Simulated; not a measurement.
# Molecular dynamics, with input and output: WH2Cl4F (part 1 of 4)

System: WH2Cl4F, multiplicity 2.
Method: UHF/def2-SVP.

It belongs to a series of runs on one base structure; here: dynamics from the highest image of the converged band.

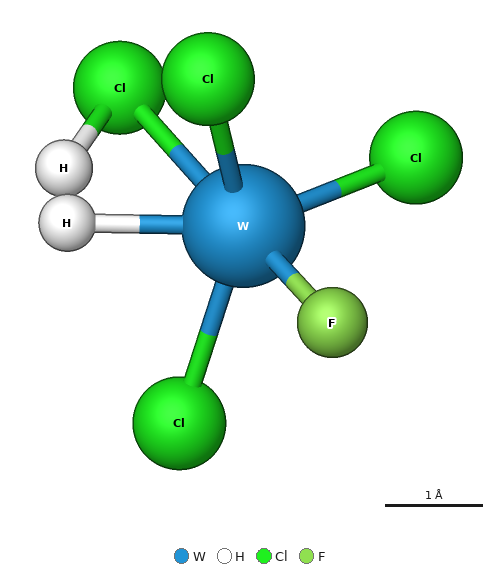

**Figure 1.** The structure as given in the input (ball-and-stick view, seen at a tilt). Sticks mark near contacts. Bond lengths as drawn: Cl–H 1.58 Å, Cl–W 2.25 to 2.64 Å, F–W 1.86 Å and H–W 1.82 Å.

**Input**
```yaml
crystal:
  periodic: [false, false, false]
  atoms:
    - { symbol: W, position_ang: [6.4e-05, -0.301723, 0.028315] }
    - { symbol: H, position_ang: [-0.000676, 1.205692, 1.396309] }
    - { symbol: Cl, position_ang: [2.196528, -0.552445, 0.699917] }
    - { symbol: Cl, position_ang: [0.003471, 2.324696, 0.281678] }
    - { symbol: Cl, position_ang: [-2.199936, -0.546228, 0.690595] }
    - { symbol: F, position_ang: [-0.00213, -2.147674, -0.176562] }
    - { symbol: Cl, position_ang: [0.005371, 0.240148, -2.153228] }
    - { symbol: H, position_ang: [-0.002693, 0.317534, 1.742976] }
magnetization:
  spin_polarized: true
  initial_magnetization: 1
basis:
  gaussian: { orbitals: def2-SVP }
hamiltonian:
  xc: hf
md:
  timestep: 0.5
  n_steps: 200
  ensemble: nve
  temperature: 100.0
  initial_velocities: maxwell_boltzmann
  seed: 4805
```

Launched with:
```bash
dft run input.yaml --threads 4 --pin off --max-ram 5120MiB --backend cpu --events-out ev --progress --plain --runs-dir out
```

**Log**
```
Engine: dft, x86_64-unknown-linux-gnu
Functional definition: HF
  exchange = exact_x
  correlation = 0
1282 factors; integrals over basis functions are off by at most 4.0e-4 eV
mean field evaluation 1: about -54535.9508 eV, gradient 3.7e1 eV
mean field evaluation 2: about -54535.9608 eV, gradient 3.7e1 eV
mean field evaluation 4: about -54542.6184 eV, gradient 3.0e0 eV
mean field evaluation 8: about -54542.7435 eV, gradient 3.4e-1 eV
mean field evaluation 16: about -54538.9653 eV, gradient 2.0e1 eV
mean field evaluation 32: about -54542.5106 eV, gradient 7.6e-1 eV
mean field evaluation 64: about -54542.5413 eV, gradient 7.4e-1 eV
mean field evaluation 96: about -54541.9989 eV, gradient 1.7e0 eV
mean field evaluation 128: about -54542.7529 eV, gradient 2.7e-1 eV
mean field evaluation 160: about -54537.8793 eV, gradient 5.8e0 eV
mean field -54542.77709479 eV, -2004.4100878112 hartree, gradient 3.1e-5 eV, S^2 0.766564; 4 other end points of the search recorded, 0 dependent functions left out
the calculation of the forces begins
reference -54542.77709479 eV, -2004.4100878112 hartree; 47, 46 occupied and 81, 82 virtual orbitals, 1282 factors
md step     0: t =     0.00 fs  T =   100.0 K  F+E_penalty+E_count = -54542.77709479 eV  E_kin = 0.077556 eV  conserved = -54542.69953879 eV  (371 SCF iters)
these checks for a lower state are left out or cut short: starts, cluster_reference, orbital_swaps, neighbouring_geometries, increment
1282 factors; integrals over basis functions are off by at most 4.0e-4 eV
mean field evaluation 192: about -54542.7768 eV, gradient 1.3e-5 eV
mean field -54542.77684511 eV, -2004.4100786358 hartree, gradient 1.3e-5 eV, S^2 0.766683; 0 other end points of the search recorded, 0 dependent functions left out
the calculation of the forces begins
reference -54542.77684511 eV, -2004.4100786358 hartree; 47, 46 occupied and 81, 82 virtual orbitals, 1282 factors
md step     1: t =     0.50 fs  T =    99.7 K  F+E_penalty+E_count = -54542.77684511 eV  E_kin = 0.077308 eV  conserved = -54542.69953706 eV  (49 SCF iters)
[... from here on the SCF iterations and repeated set-up lines of each step are left out, up to the last step ...]
md step     2: t =     1.00 fs  T =    98.7 K  F+E_penalty+E_count = -54542.77611095 eV  E_kin = 0.076577 eV  conserved = -54542.69953367 eV  (49 SCF iters)
md step     3: t =     1.50 fs  T =    97.2 K  F+E_penalty+E_count = -54542.77494390 eV  E_kin = 0.075415 eV  conserved = -54542.69952884 eV  (50 SCF iters)
md step     4: t =     2.00 fs  T =    95.3 K  F+E_penalty+E_count = -54542.77341863 eV  E_kin = 0.073896 eV  conserved = -54542.69952304 eV  (51 SCF iters)
md step     5: t =     2.50 fs  T =    93.0 K  F+E_penalty+E_count = -54542.77162565 eV  E_kin = 0.072109 eV  conserved = -54542.69951678 eV  (52 SCF iters)
md step     6: t =     3.00 fs  T =    90.5 K  F+E_penalty+E_count = -54542.76966337 eV  E_kin = 0.070153 eV  conserved = -54542.69951053 eV  (51 SCF iters)
md step     7: t =     3.50 fs  T =    87.8 K  F+E_penalty+E_count = -54542.76763014 eV  E_kin = 0.068126 eV  conserved = -54542.69950450 eV  (52 SCF iters)
md step     8: t =     4.00 fs  T =    85.3 K  F+E_penalty+E_count = -54542.76561771 eV  E_kin = 0.066119 eV  conserved = -54542.69949915 eV  (51 SCF iters)
md step     9: t =     4.50 fs  T =    82.8 K  F+E_penalty+E_count = -54542.76370540 eV  E_kin = 0.064210 eV  conserved = -54542.69949526 eV  (51 SCF iters)
md step    10: t =     5.00 fs  T =    80.5 K  F+E_penalty+E_count = -54542.76195458 eV  E_kin = 0.062462 eV  conserved = -54542.69949261 eV  (52 SCF iters)
md step    11: t =     5.50 fs  T =    78.5 K  F+E_penalty+E_count = -54542.76040743 eV  E_kin = 0.060916 eV  conserved = -54542.69949122 eV  (52 SCF iters)
md step    12: t =     6.00 fs  T =    76.8 K  F+E_penalty+E_count = -54542.75908587 eV  E_kin = 0.059595 eV  conserved = -54542.69949106 eV  (50 SCF iters)
md step    13: t =     6.50 fs  T =    75.4 K  F+E_penalty+E_count = -54542.75799254 eV  E_kin = 0.058501 eV  conserved = -54542.69949195 eV  (53 SCF iters)
md step    14: t =     7.00 fs  T =    74.3 K  F+E_penalty+E_count = -54542.75711332 eV  E_kin = 0.057620 eV  conserved = -54542.69949368 eV  (53 SCF iters)
md step    15: t =     7.50 fs  T =    73.4 K  F+E_penalty+E_count = -54542.75642099 eV  E_kin = 0.056925 eV  conserved = -54542.69949602 eV  (53 SCF iters)
md step    16: t =     8.00 fs  T =    72.7 K  F+E_penalty+E_count = -54542.75587982 eV  E_kin = 0.056381 eV  conserved = -54542.69949892 eV  (53 SCF iters)
md step    17: t =     8.50 fs  T =    72.1 K  F+E_penalty+E_count = -54542.75544910 eV  E_kin = 0.055948 eV  conserved = -54542.69950144 eV  (52 SCF iters)
md step    18: t =     9.00 fs  T =    71.7 K  F+E_penalty+E_count = -54542.75508966 eV  E_kin = 0.055586 eV  conserved = -54542.69950368 eV  (52 SCF iters)
md step    19: t =     9.50 fs  T =    71.3 K  F+E_penalty+E_count = -54542.75476650 eV  E_kin = 0.055261 eV  conserved = -54542.69950544 eV  (52 SCF iters)
md step    20: t =    10.00 fs  T =    70.8 K  F+E_penalty+E_count = -54542.75445245 eV  E_kin = 0.054946 eV  conserved = -54542.69950684 eV  (52 SCF iters)
md step    21: t =    10.50 fs  T =    70.4 K  F+E_penalty+E_count = -54542.75412924 eV  E_kin = 0.054622 eV  conserved = -54542.69950736 eV  (51 SCF iters)
md step    22: t =    11.00 fs  T =    70.0 K  F+E_penalty+E_count = -54542.75378956 eV  E_kin = 0.054282 eV  conserved = -54542.69950726 eV  (52 SCF iters)
md step    23: t =    11.50 fs  T =    69.5 K  F+E_penalty+E_count = -54542.75343600 eV  E_kin = 0.053929 eV  conserved = -54542.69950683 eV  (52 SCF iters)
md step    24: t =    12.00 fs  T =    69.1 K  F+E_penalty+E_count = -54542.75307909 eV  E_kin = 0.053573 eV  conserved = -54542.69950576 eV  (51 SCF iters)
md step    25: t =    12.50 fs  T =    68.6 K  F+E_penalty+E_count = -54542.75273682 eV  E_kin = 0.053232 eV  conserved = -54542.69950438 eV  (52 SCF iters)
md step    26: t =    13.00 fs  T =    68.2 K  F+E_penalty+E_count = -54542.75243192 eV  E_kin = 0.052929 eV  conserved = -54542.69950279 eV  (53 SCF iters)
md step    27: t =    13.50 fs  T =    67.9 K  F+E_penalty+E_count = -54542.75219071 eV  E_kin = 0.052690 eV  conserved = -54542.69950101 eV  (52 SCF iters)
md step    28: t =    14.00 fs  T =    67.7 K  F+E_penalty+E_count = -54542.75204262 eV  E_kin = 0.052544 eV  conserved = -54542.69949903 eV  (52 SCF iters)
md step    29: t =    14.50 fs  T =    67.7 K  F+E_penalty+E_count = -54542.75202090 eV  E_kin = 0.052524 eV  conserved = -54542.69949672 eV  (52 SCF iters)
md step    30: t =    15.00 fs  T =    67.9 K  F+E_penalty+E_count = -54542.75216419 eV  E_kin = 0.052671 eV  conserved = -54542.69949367 eV  (52 SCF iters)
md step    31: t =    15.50 fs  T =    68.4 K  F+E_penalty+E_count = -54542.75252025 eV  E_kin = 0.053030 eV  conserved = -54542.69949020 eV  (53 SCF iters)
md step    32: t =    16.00 fs  T =    69.2 K  F+E_penalty+E_count = -54542.75314776 eV  E_kin = 0.053662 eV  conserved = -54542.69948621 eV  (54 SCF iters)
md step    33: t =    16.50 fs  T =    70.4 K  F+E_penalty+E_count = -54542.75411834 eV  E_kin = 0.054637 eV  conserved = -54542.69948107 eV  (55 SCF iters)
md step    34: t =    17.00 fs  T =    72.3 K  F+E_penalty+E_count = -54542.75551880 eV  E_kin = 0.056044 eV  conserved = -54542.69947525 eV  (54 SCF iters)
md step    35: t =    17.50 fs  T =    74.8 K  F+E_penalty+E_count = -54542.75744774 eV  E_kin = 0.057979 eV  conserved = -54542.69946912 eV  (54 SCF iters)
md step    36: t =    18.00 fs  T =    78.1 K  F+E_penalty+E_count = -54542.76001057 eV  E_kin = 0.060547 eV  conserved = -54542.69946318 eV  (58 SCF iters)
md step    37: t =    18.50 fs  T =    82.3 K  F+E_penalty+E_count = -54542.76331096 eV  E_kin = 0.063853 eV  conserved = -54542.69945820 eV  (56 SCF iters)
md step    38: t =    19.00 fs  T =    87.7 K  F+E_penalty+E_count = -54542.76743986 eV  E_kin = 0.067985 eV  conserved = -54542.69945458 eV  (57 SCF iters)
md step    39: t =    19.50 fs  T =    94.1 K  F+E_penalty+E_count = -54542.77246724 eV  E_kin = 0.073013 eV  conserved = -54542.69945401 eV  (57 SCF iters)
md step    40: t =    20.00 fs  T =   101.8 K  F+E_penalty+E_count = -54542.77843191 eV  E_kin = 0.078977 eV  conserved = -54542.69945504 eV  (57 SCF iters)
md step    41: t =    20.50 fs  T =   110.7 K  F+E_penalty+E_count = -54542.78534861 eV  E_kin = 0.085891 eV  conserved = -54542.69945763 eV  (54 SCF iters)
md step    42: t =    21.00 fs  T =   120.9 K  F+E_penalty+E_count = -54542.79321791 eV  E_kin = 0.093758 eV  conserved = -54542.69945969 eV  (57 SCF iters)
md step    43: t =    21.50 fs  T =   132.3 K  F+E_penalty+E_count = -54542.80205242 eV  E_kin = 0.102593 eV  conserved = -54542.69945957 eV  (57 SCF iters)
md step    44: t =    22.00 fs  T =   145.0 K  F+E_penalty+E_count = -54542.81190277 eV  E_kin = 0.112447 eV  conserved = -54542.69945582 eV  (57 SCF iters)
md step    45: t =    22.50 fs  T =   159.1 K  F+E_penalty+E_count = -54542.82287427 eV  E_kin = 0.123426 eV  conserved = -54542.69944864 eV  (58 SCF iters)
md step    46: t =    23.00 fs  T =   174.9 K  F+E_penalty+E_count = -54542.83511670 eV  E_kin = 0.135675 eV  conserved = -54542.69944147 eV  (58 SCF iters)
md step    47: t =    23.50 fs  T =   192.6 K  F+E_penalty+E_count = -54542.84877512 eV  E_kin = 0.149337 eV  conserved = -54542.69943803 eV  (53 SCF iters)
md step    48: t =    24.00 fs  T =   212.1 K  F+E_penalty+E_count = -54542.86392076 eV  E_kin = 0.164478 eV  conserved = -54542.69944292 eV  (53 SCF iters)
md step    49: t =    24.50 fs  T =   233.4 K  F+E_penalty+E_count = -54542.88048493 eV  E_kin = 0.181028 eV  conserved = -54542.69945704 eV  (57 SCF iters)
md step    50: t =    25.00 fs  T =   256.3 K  F+E_penalty+E_count = -54542.89824478 eV  E_kin = 0.198767 eV  conserved = -54542.69947764 eV  (60 SCF iters)
md step    51: t =    25.50 fs  T =   280.3 K  F+E_penalty+E_count = -54542.91687505 eV  E_kin = 0.217377 eV  conserved = -54542.69949771 eV  (57 SCF iters)
md step    52: t =    26.00 fs  T =   305.0 K  F+E_penalty+E_count = -54542.93605534 eV  E_kin = 0.236545 eV  conserved = -54542.69951000 eV  (59 SCF iters)
md step    53: t =    26.50 fs  T =   330.2 K  F+E_penalty+E_count = -54542.95558006 eV  E_kin = 0.256068 eV  conserved = -54542.69951163 eV  (59 SCF iters)
md step    54: t =    27.00 fs  T =   355.8 K  F+E_penalty+E_count = -54542.97541286 eV  E_kin = 0.275909 eV  conserved = -54542.69950408 eV  (60 SCF iters)
md step    55: t =    27.50 fs  T =   381.9 K  F+E_penalty+E_count = -54542.99566150 eV  E_kin = 0.296168 eV  conserved = -54542.69949362 eV  (60 SCF iters)
md step    56: t =    28.00 fs  T =   408.7 K  F+E_penalty+E_count = -54543.01647920 eV  E_kin = 0.316990 eV  conserved = -54542.69948873 eV  (54 SCF iters)
md step    57: t =    28.50 fs  T =   436.4 K  F+E_penalty+E_count = -54543.03793796 eV  E_kin = 0.338442 eV  conserved = -54542.69949567 eV  (63 SCF iters)
md step    58: t =    29.00 fs  T =   464.7 K  F+E_penalty+E_count = -54543.05993648 eV  E_kin = 0.360422 eV  conserved = -54542.69951466 eV  (61 SCF iters)
md step    59: t =    29.50 fs  T =   493.4 K  F+E_penalty+E_count = -54543.08219745 eV  E_kin = 0.382659 eV  conserved = -54542.69953875 eV  (63 SCF iters)
md step    60: t =    30.00 fs  T =   522.0 K  F+E_penalty+E_count = -54543.10437395 eV  E_kin = 0.404818 eV  conserved = -54542.69955619 eV  (63 SCF iters)
md step    61: t =    30.50 fs  T =   550.1 K  F+E_penalty+E_count = -54543.12622803 eV  E_kin = 0.426672 eV  conserved = -54542.69955610 eV  (64 SCF iters)
md step    62: t =    31.00 fs  T =   578.0 K  F+E_penalty+E_count = -54543.14778726 eV  E_kin = 0.448251 eV  conserved = -54542.69953656 eV  (62 SCF iters)
md step    63: t =    31.50 fs  T =   605.8 K  F+E_penalty+E_count = -54543.16936276 eV  E_kin = 0.469856 eV  conserved = -54542.69950707 eV  (66 SCF iters)
md step    64: t =    32.00 fs  T =   634.3 K  F+E_penalty+E_count = -54543.19138947 eV  E_kin = 0.491904 eV  conserved = -54542.69948511 eV  (66 SCF iters)
md step    65: t =    32.50 fs  T =   663.6 K  F+E_penalty+E_count = -54543.21417502 eV  E_kin = 0.514697 eV  conserved = -54542.69947770 eV  (65 SCF iters)
md step    66: t =    33.00 fs  T =   694.1 K  F+E_penalty+E_count = -54543.23778330 eV  E_kin = 0.538313 eV  conserved = -54542.69947027 eV  (68 SCF iters)
md step    67: t =    33.50 fs  T =   725.7 K  F+E_penalty+E_count = -54543.26223932 eV  E_kin = 0.562820 eV  conserved = -54542.69941976 eV  (76 SCF iters)
md step    68: t =    34.00 fs  T =   759.2 K  F+E_penalty+E_count = -54543.28811146 eV  E_kin = 0.588831 eV  conserved = -54542.69928070 eV  (130 SCF iters)
md step    69: t =    34.50 fs  T =   796.2 K  F+E_penalty+E_count = -54543.31678213 eV  E_kin = 0.617481 eV  conserved = -54542.69930099 eV  (138 SCF iters)
md step    70: t =    35.00 fs  T =   836.4 K  F+E_penalty+E_count = -54543.34816482 eV  E_kin = 0.648699 eV  conserved = -54542.69946556 eV  (80 SCF iters)
md step    71: t =    35.50 fs  T =   878.4 K  F+E_penalty+E_count = -54543.38075063 eV  E_kin = 0.681229 eV  conserved = -54542.69952154 eV  (118 SCF iters)
md step    72: t =    36.00 fs  T =   921.0 K  F+E_penalty+E_count = -54543.41382224 eV  E_kin = 0.714269 eV  conserved = -54542.69955368 eV  (114 SCF iters)
md step    73: t =    36.50 fs  T =   963.6 K  F+E_penalty+E_count = -54543.44692110 eV  E_kin = 0.747331 eV  conserved = -54542.69958992 eV  (70 SCF iters)
md step    74: t =    37.00 fs  T =  1005.6 K  F+E_penalty+E_count = -54543.47949347 eV  E_kin = 0.779871 eV  conserved = -54542.69962290 eV  (67 SCF iters)
md step    75: t =    37.50 fs  T =  1046.2 K  F+E_penalty+E_count = -54543.51101817 eV  E_kin = 0.811381 eV  conserved = -54542.69963696 eV  (109 SCF iters)
md step    76: t =    38.00 fs  T =  1085.2 K  F+E_penalty+E_count = -54543.54127064 eV  E_kin = 0.841649 eV  conserved = -54542.69962183 eV  (104 SCF iters)
md step    77: t =    38.50 fs  T =  1122.9 K  F+E_penalty+E_count = -54543.57046820 eV  E_kin = 0.870882 eV  conserved = -54542.69958648 eV  (63 SCF iters)
md step    78: t =    39.00 fs  T =  1159.9 K  F+E_penalty+E_count = -54543.59912549 eV  E_kin = 0.899569 eV  conserved = -54542.69955609 eV  (62 SCF iters)
md step    79: t =    39.50 fs  T =  1196.7 K  F+E_penalty+E_count = -54543.62767778 eV  E_kin = 0.928125 eV  conserved = -54542.69955290 eV  (62 SCF iters)
md step    80: t =    40.00 fs  T =  1233.4 K  F+E_penalty+E_count = -54543.65614736 eV  E_kin = 0.956569 eV  conserved = -54542.69957831 eV  (62 SCF iters)
md step    81: t =    40.50 fs  T =  1269.4 K  F+E_penalty+E_count = -54543.68412364 eV  E_kin = 0.984512 eV  conserved = -54542.69961140 eV  (61 SCF iters)
md step    82: t =    41.00 fs  T =  1304.2 K  F+E_penalty+E_count = -54543.71107669 eV  E_kin = 1.011450 eV  conserved = -54542.69962667 eV  (61 SCF iters)
md step    83: t =    41.50 fs  T =  1337.3 K  F+E_penalty+E_count = -54543.73674561 eV  E_kin = 1.037132 eV  conserved = -54542.69961351 eV  (61 SCF iters)
md step    84: t =    42.00 fs  T =  1369.0 K  F+E_penalty+E_count = -54543.76130695 eV  E_kin = 1.061725 eV  conserved = -54542.69958179 eV  (60 SCF iters)
md step    85: t =    42.50 fs  T =  1399.9 K  F+E_penalty+E_count = -54543.78522885 eV  E_kin = 1.085675 eV  conserved = -54542.69955350 eV  (61 SCF iters)
md step    86: t =    43.00 fs  T =  1430.4 K  F+E_penalty+E_count = -54543.80893865 eV  E_kin = 1.109392 eV  conserved = -54542.69954626 eV  (61 SCF iters)
md step    87: t =    43.50 fs  T =  1460.8 K  F+E_penalty+E_count = -54543.83253554 eV  E_kin = 1.132970 eV  conserved = -54542.69956537 eV  (61 SCF iters)
md step    88: t =    44.00 fs  T =  1490.7 K  F+E_penalty+E_count = -54543.85571308 eV  E_kin = 1.156113 eV  conserved = -54542.69959972 eV  (61 SCF iters)
md step    89: t =    44.50 fs  T =  1519.3 K  F+E_penalty+E_count = -54543.87793974 eV  E_kin = 1.178313 eV  conserved = -54542.69962686 eV  (61 SCF iters)
md step    90: t =    45.00 fs  T =  1546.2 K  F+E_penalty+E_count = -54543.89879806 eV  E_kin = 1.199170 eV  conserved = -54542.69962842 eV  (60 SCF iters)
md step    91: t =    45.50 fs  T =  1571.3 K  F+E_penalty+E_count = -54543.91826473 eV  E_kin = 1.218662 eV  conserved = -54542.69960297 eV  (59 SCF iters)
md step    92: t =    46.00 fs  T =  1595.2 K  F+E_penalty+E_count = -54543.93672572 eV  E_kin = 1.237156 eV  conserved = -54542.69956989 eV  (60 SCF iters)
md step    93: t =    46.50 fs  T =  1618.3 K  F+E_penalty+E_count = -54543.95467825 eV  E_kin = 1.255122 eV  conserved = -54542.69955645 eV  (61 SCF iters)
md step    94: t =    47.00 fs  T =  1641.1 K  F+E_penalty+E_count = -54543.97232277 eV  E_kin = 1.272748 eV  conserved = -54542.69957525 eV  (62 SCF iters)
md step    95: t =    47.50 fs  T =  1663.0 K  F+E_penalty+E_count = -54543.98937366 eV  E_kin = 1.289760 eV  conserved = -54542.69961355 eV  (63 SCF iters)
md step    96: t =    48.00 fs  T =  1683.4 K  F+E_penalty+E_count = -54544.00524902 eV  E_kin = 1.305605 eV  conserved = -54542.69964429 eV  (62 SCF iters)
md step    97: t =    48.50 fs  T =  1701.8 K  F+E_penalty+E_count = -54544.01947963 eV  E_kin = 1.319832 eV  conserved = -54542.69964759 eV  (64 SCF iters)
md step    98: t =    49.00 fs  T =  1718.0 K  F+E_penalty+E_count = -54544.03201119 eV  E_kin = 1.332387 eV  conserved = -54542.69962423 eV  (82 SCF iters)
md step    99: t =    49.50 fs  T =  1732.4 K  F+E_penalty+E_count = -54544.04319419 eV  E_kin = 1.343600 eV  conserved = -54542.69959396 eV  (82 SCF iters)
md step   100: t =    50.00 fs  T =  1745.7 K  F+E_penalty+E_count = -54544.05349857 eV  E_kin = 1.353922 eV  conserved = -54542.69957690 eV  (83 SCF iters)
md step   101: t =    50.50 fs  T =  1758.2 K  F+E_penalty+E_count = -54544.06317986 eV  E_kin = 1.363594 eV  conserved = -54542.69958601 eV  (83 SCF iters)
md step   102: t =    51.00 fs  T =  1769.7 K  F+E_penalty+E_count = -54544.07208883 eV  E_kin = 1.372473 eV  conserved = -54542.69961557 eV  (85 SCF iters)
md step   103: t =    51.50 fs  T =  1779.5 K  F+E_penalty+E_count = -54544.07975175 eV  E_kin = 1.380103 eV  conserved = -54542.69964910 eV  (83 SCF iters)
md step   104: t =    52.00 fs  T =  1787.1 K  F+E_penalty+E_count = -54544.08565513 eV  E_kin = 1.385993 eV  conserved = -54542.69966209 eV  (86 SCF iters)
md step   105: t =    52.50 fs  T =  1792.2 K  F+E_penalty+E_count = -54544.08959116 eV  E_kin = 1.389945 eV  conserved = -54542.69964642 eV  (84 SCF iters)
md step   106: t =    53.00 fs  T =  1795.1 K  F+E_penalty+E_count = -54544.09180037 eV  E_kin = 1.392188 eV  conserved = -54542.69961243 eV  (86 SCF iters)
md step   107: t =    53.50 fs  T =  1796.4 K  F+E_penalty+E_count = -54544.09280233 eV  E_kin = 1.393216 eV  conserved = -54542.69958631 eV  (85 SCF iters)
```

Cost: the run behind this (8 atoms in its input) took 7.4 min of wall time on 4 threads of Intel Xeon 6975P-C (Granite Rapids), with a peak memory of 0.84 GiB. The host was shared, so the time is rough. The program was a development build.
